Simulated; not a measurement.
# States layer by layer in alpha-In₂Te₃ ferroelectric layer monolayer

The density of states of alpha-In₂Te₃ ferroelectric layer monolayer, projected onto the atoms of each layer (PBE-D3(BJ), 36 × 36 k-points in the plane). Symbols along the top name the layers, the dashed line is the valence edge. The brightest or darkest 1 % of values share one colour.

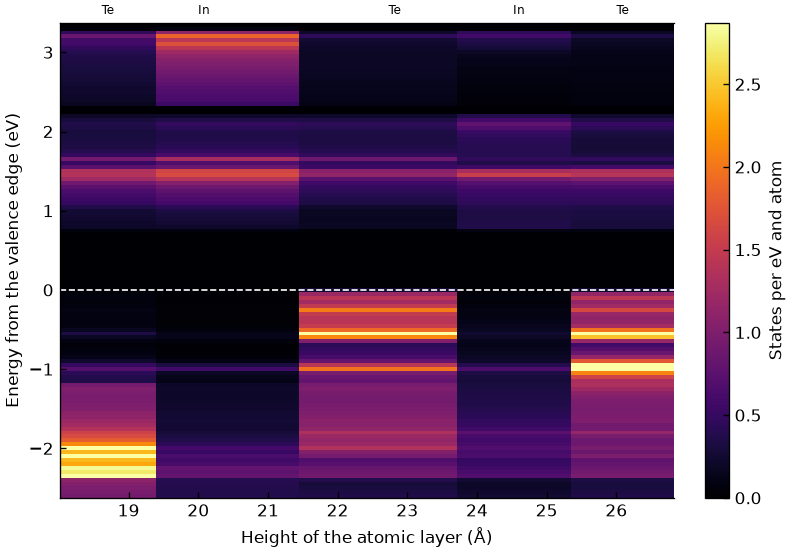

On this mesh of k-points the gap is 0.73 eV, and no layer has states in it. In the top 1 eV of the valence band the Te layer at 26.1 Å has the most states per atom (1.66 per eV), in the lowest 1 eV of the conduction band the In layer at 20.1 Å (0.69). Spin–orbit coupling is left out. Whether such a sheet can be made isn't tested here.

Unless a measurement is named, the values are calculated.

The run (SCF, bands and DOS, PBE-D3(BJ), In2Te3, 5 atoms, k-mesh 36×36×1, cutoff 420 eV) took 1.7 min on 4 threads of AMD EPYC 9R14 (Zen 4), shared host.
